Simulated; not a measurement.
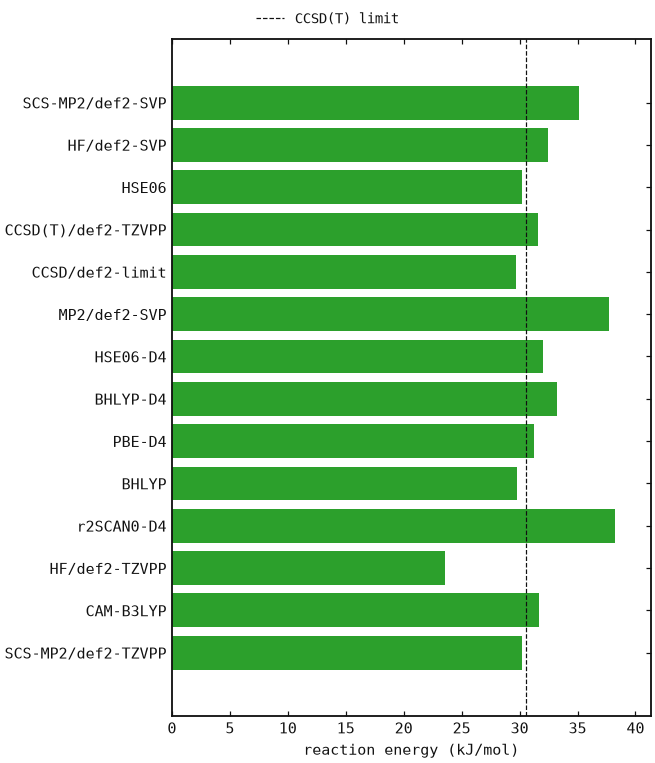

Electronic reaction energy of B₂GeH₆ (B[BH][GeH3]) + CH₇GaOSi (O[SiH2][CH2][GaH2]) → BGeSiH₇O (O[SiH2][BH][GeH3]) + CH₆BGa (B[CH2][GaH2]) (SMILES in brackets) at several levels (functionals in def2-TZVPP unless a basis is named), isolated molecules at PBE0-D4 triple-zeta geometries, minima by their frequencies, no zero-point or thermal terms. The line is frozen-core CCSD(T) at the basis limit (MP2 extrapolated from triple and quadruple zeta, plus CCSD(T) less MP2 in a smaller set). No dispersion term is added to HSE06, BHLYP and CAM-B3LYP. The distance of SCS-MP2/def2-SVP, HF/def2-SVP, CCSD(T)/def2-TZVPP, MP2/def2-SVP and SCS-MP2/def2-TZVPP to the limit includes basis error.

Which level comes closest to the line (CCSD(T) limit), and which misses most?

Closest SCS-MP2/def2-TZVPP (30.2 kJ/mol) and HSE06 (30.2 kJ/mol), against 30.6 kJ/mol; farthest r2SCAN0-D4 (38.2 kJ/mol).

Give the values.

```csv
level,kJ/mol,less CCSD(T) limit
SCS-MP2/def2-SVP,35.1,4.5
HF/def2-SVP,32.5,1.9
HSE06,30.2,−0.4
CCSD(T)/def2-TZVPP,31.6,1.0
CCSD/def2-limit,29.7,−0.9
MP2/def2-SVP,37.7,7.2
HSE06-D4,32.0,1.4
BHLYP-D4,33.3,2.7
PBE-D4,31.3,0.7
BHLYP,29.7,−0.8
r2SCAN0-D4,38.2,7.7
HF/def2-TZVPP,23.6,−7.0
CAM-B3LYP,31.6,1.1
SCS-MP2/def2-TZVPP,30.2,−0.3
CCSD(T) limit,30.6,0.0
```

Note: no scalar relativity up to krypton; outer-core shells are correlated without core-valence functions, which makes the correlated values less sure; one conformer of each flexible molecule.
